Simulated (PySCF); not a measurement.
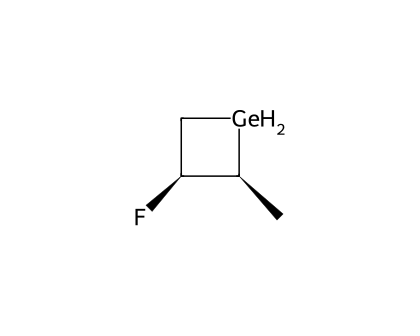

The picture comes from a calculation with PySCF.

Skeletal drawing of a molecule.

Question: Write the SMILES.

Answer: C[C@@H]1[GeH2][CH2][C@@H]1F

Question: Give the formula, hydrogens included.

Answer: C4H9FGe.

Question: An optimisation with PBE0-D3(BJ)/def2-SVP gave a structure of which point group?

Answer: C1.

Time and hardware: the PBE0-D3(BJ)/def2-SVP geometry optimisation behind this (15 atoms in its input) took 2.1 min (wall time) on one thread (processor not recorded).
